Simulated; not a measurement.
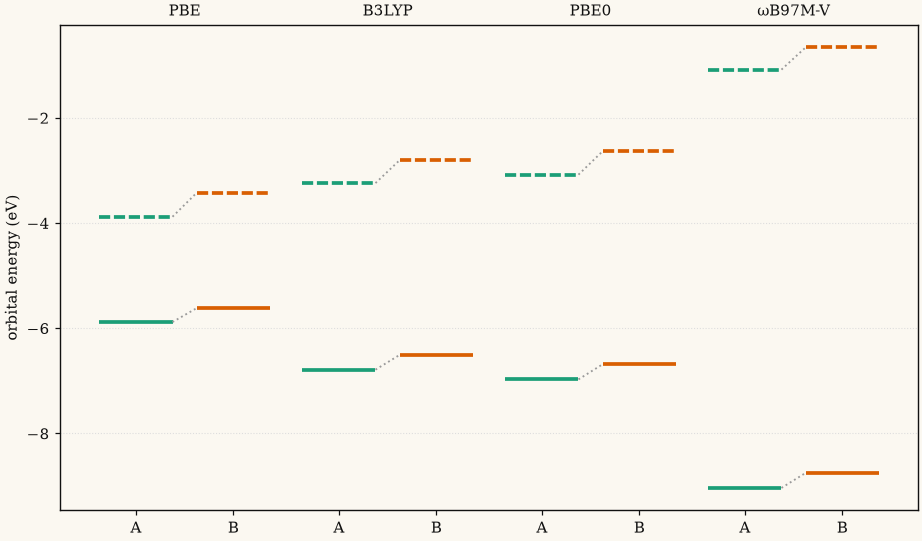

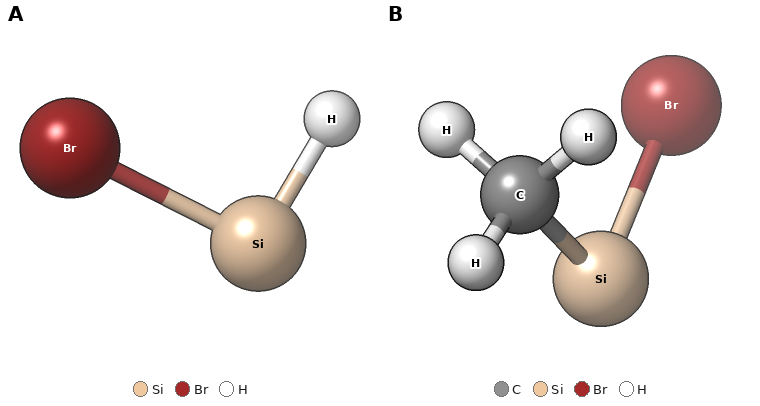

One change: A, SiHBr (SMILES [SiH]Br), becomes B, CH₃BrSi (SMILES C[Si]Br). H on Si is replaced by CH₃. HOMO (solid) and LUMO (dashed) computed in def2-TZVPP at PBE0-D4/def2-TZVP geometries, both minima by their frequencies, gas phase.

What does the change do to HOMO and LUMO?

Answer. PBE: the HOMO rises by 0.27 eV, the LUMO rises by 0.46 eV, and the separation goes from 2.00 to 2.19 eV. B3LYP: the HOMO rises by 0.28 eV, the LUMO rises by 0.44 eV, and the separation goes from 3.55 to 3.70 eV. PBE0: the HOMO rises by 0.29 eV, the LUMO rises by 0.45 eV, and the separation goes from 3.89 to 4.05 eV. ωB97M-V: the HOMO rises by 0.29 eV, the LUMO rises by 0.43 eV, and the separation goes from 7.95 to 8.09 eV.

Do the functionals agree on the effect?

Answer. They agree on the direction for both levels; the HOMO shift lies between 0.27 and 0.29 eV and the LUMO shift between 0.43 and 0.46 eV, while the separations themselves differ by up to 6.0 eV between functionals.
